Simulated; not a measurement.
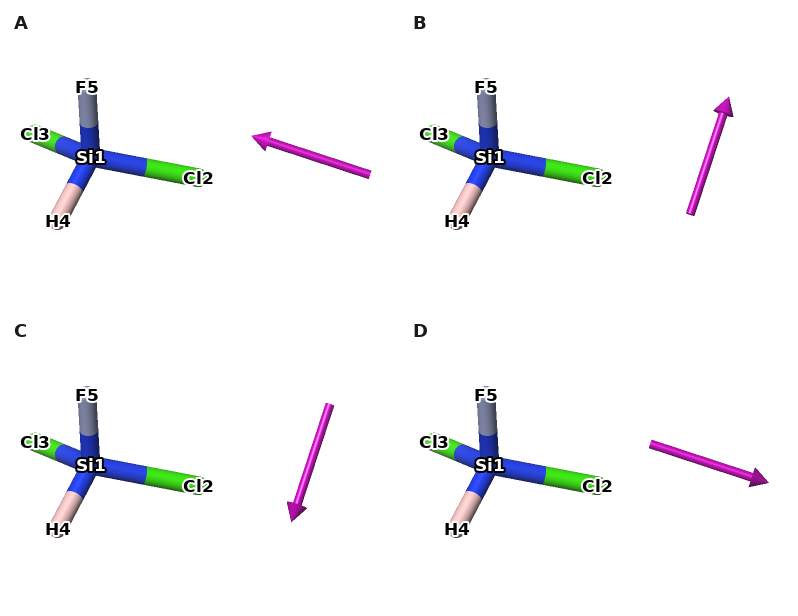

The same molecule four times, each with an arrow. The computed structure is the end point of a PBE0-D4/def2-TZVP optimisation. Level of theory: RKS PBE0-D4/def2-TZVP.

Which arrow points along the dipole moment, from the negative to the positive end?

Answer. C. The dipole moment is 1.01 D; it points from the side of F5 to the side of H4 (the outermost atoms at the two ends).

A run of the PBE0-D4/def2-TZVP relaxation behind this (5 atoms in its input) needed 4.7 s on 8 threads of Arm Neoverse V1. The host was shared, so the time is rough. The program was a development build.
